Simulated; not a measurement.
# C2H5N (ethanimine): B3LYP/6-311+G(d,p)

Aim: the electronic atomisation energy of C2H5N (ethanimine) at B3LYP/6-311+G**, from 4 runs. 

The calculation is run with an electronic-structure code.

43 further runs of the same task are left out: 43 set aside as unsound or not needed.

**1. Starting point**

C2H5N: 8 atoms, total charge 0, spin state singlet. SMILES: `[H]/N=C\C`. Geometry: relaxed at PBE0-D4/def2-TZVP.

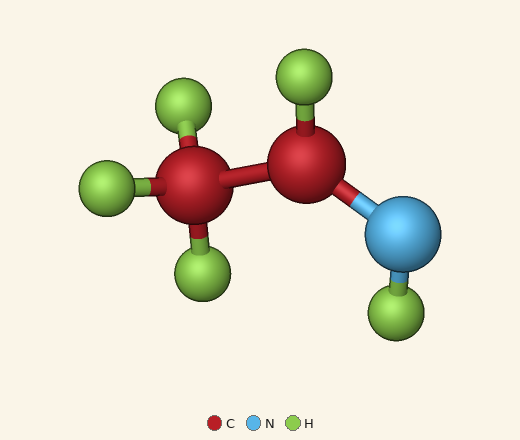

The structure, seen from a chosen angle (carbon red, nitrogen blue, hydrogen green).

**2. A single-point energy at B3LYP/6-311+G(d,p)**

Input file job.yaml:

```yaml
crystal:
  periodic: [false, false, false]
  atoms:
    - {symbol: C, position_ang: [-0.471200, 0.591900, -0.316000]}
    - {symbol: C, position_ang: [0.663100, -0.171000, 0.284300]}
    - {symbol: N, position_ang: [0.697800, -1.395000, 0.593600]}
    - {symbol: H, position_ang: [-0.168400, 1.032800, -1.270700]}
    - {symbol: H, position_ang: [-1.342300, -0.045400, -0.480200]}
    - {symbol: H, position_ang: [-0.756700, 1.422800, 0.336400]}
    - {symbol: H, position_ang: [1.571900, 0.409700, 0.476500]}
    - {symbol: H, position_ang: [-0.194200, -1.845700, 0.376100]}
basis:
  gaussian: {orbitals: 6-311+G_st__st_.json}
hamiltonian: {xc: {name: B3LYP}}
accuracy: high
output: {orbitals: {seedname: orbitals}}
```

The basis set 6-311+G** is read from a file made from the Basis Set Exchange's data (not shown).

Run with:

```console
dft run job.yaml --threads 1 --pin off --max-ram 3480MiB --events-out events.jsonl --progress --plain --runs-dir runs
```

What it wrote:

```text
Warning: RAYON_NUM_THREADS=1 ignored (pool sized by the plan → 1); use --threads N
Functional definition: B3LYP
  name "B3LYP"
  parameter a0 = 0.2
  parameter ax = 0.72
  parameter ac = 0.81
  exchange = (1 - a0 - ax)*slater_x + ax*b88_x + a0*exact_x
  correlation = (1 - ac)*vwn_rpa_c + ac*lyp_c
1899 factors; integrals over basis functions are off by at most 3.6e-9 eV
mean field evaluation 1: about -3637.2992 eV, gradient 6.4e1 eV
mean field evaluation 2: about -3629.5930 eV, gradient 8.3e1 eV
mean field evaluation 4: about -3646.1534 eV, gradient 6.8e0 eV
mean field evaluation 8: about -3646.2507 eV, gradient 4.6e-2 eV
mean field evaluation 16: about -3646.2507 eV, gradient 1.4e-6 eV
mean field -3646.25074618 eV, -133.9972434045 hartree, gradient 2.5e-8 eV, S^2 0.000000; 0 other end points of the search recorded, 0 dependent functions left out
reference -3646.25078816 eV, -133.9972449472 hartree; 12, 12 occupied and 84, 84 virtual orbitals, 1899 factors
Total energy: -3646.25078816 eV, -133.9972449472 hartree
```

It took 5.7 s on 1 thread of Arm Neoverse V1, shared host; peak memory 0.25 GiB.

**3. The C atom, same level**

Input file in.yaml:

```yaml
crystal:
  periodic: [false, false, false]
  atoms:
    - symbol: C
      position_ang: [0.000000, 0.000000, 0.000000]
basis:
  gaussian: {orbitals: 6-311+G_st__st_.json}
magnetization: {spin_polarized: true, initial_magnetization: 2}
hamiltonian: {xc: {name: B3LYP}}
accuracy: high
```

The basis set 6-311+G** is read from a file made from the Basis Set Exchange's data (not shown).

Run the same way, it converges to -37.85727 Eh (log not shown).

**4. The H atom**

Input file run.yaml:

```yaml
crystal:
  periodic: [false, false, false]
  atoms:
    - {symbol: H, position_ang: [0.000000, 0.000000, 0.000000]}
basis:
  gaussian: {orbitals: 6-311+G_st__st_.json}
magnetization: {spin_polarized: true, initial_magnetization: 1}
hamiltonian: {xc: {name: B3LYP}}
accuracy: high
```

The basis set 6-311+G** is read from a file made from the Basis Set Exchange's data (not shown).

Run the same way, it converges to -0.50216 Eh (log not shown).

**5. The N atom at the same level**

Input file in.yaml:

```yaml
crystal:
  periodic: [false, false, false]
  atoms:
    - {symbol: "N", position_ang: [0.000000, 0.000000, 0.000000]}
basis:
  gaussian: {orbitals: 6-311+G_st__st_.json}
accuracy: high
hamiltonian: {xc: {name: B3LYP}}
magnetization: {spin_polarized: true, initial_magnetization: 3}
```

The basis set 6-311+G** is read from a file made from the Basis Set Exchange's data (not shown).

Run with:

```console
dft run in.yaml --threads 1 --pin off --max-ram 3480MiB --events-out events.jsonl --progress --plain --runs-dir runs
```

What it wrote:

```text
Warning: RAYON_NUM_THREADS=1 ignored (pool sized by the plan → 1); use --threads N
Functional definition: B3LYP
  name "B3LYP"
  parameter a0 = 0.2
  parameter ax = 0.72
  parameter ac = 0.81
  exchange = (1 - a0 - ax)*slater_x + ax*b88_x + a0*exact_x
  correlation = (1 - ac)*vwn_rpa_c + ac*lyp_c
169 factors; integrals over basis functions are off by at most 2.8e-9 eV
mean field evaluation 1: about -1485.5317 eV, gradient 7.5e0 eV
mean field evaluation 2: about -1485.6481 eV, gradient 5.1e0 eV
mean field evaluation 4: about -1485.7596 eV, gradient 1.8e-1 eV
mean field evaluation 8: about -1485.7613 eV, gradient 2.8e-4 eV
mean field -1485.76134778 eV, -54.6007224456 hartree, gradient 7.5e-9 eV, S^2 3.753523; 0 other end points of the search recorded, 0 dependent functions left out
reference -1485.76137279 eV, -54.6007233649 hartree; 5, 2 occupied and 17, 20 virtual orbitals, 169 factors
Total energy: -1485.76137279 eV, -54.6007233649 hartree
```

Wall time 0.36 s (1 thread of Arm Neoverse V1, shared host).

**6. Summary of results**

At B3LYP/6-311+G**:

| quantity | value |
| --- | --- |
| molecule: total energy | -133.99724 Eh |
| molecule: HOMO energy | -7.37 eV |
| molecule: LUMO energy | -0.37 eV |
| molecule: HOMO–LUMO gap | 7.00 eV |
| C atom: total energy | -37.85727 Eh |
| C atom: ⟨S²⟩ | 2.003 |
| H atom: total energy | -0.50216 Eh |
| H atom: ⟨S²⟩ | 0.750 |
| N atom: total energy | -54.60072 Eh |
| N atom: ⟨S²⟩ | 3.754 |
| electronic atomisation energy | 31.870 eV |

In words: Taking the molecule apart into free atoms costs 31.87 eV (735 kcal/mol), before zero-point energy and without spin-orbit coupling.
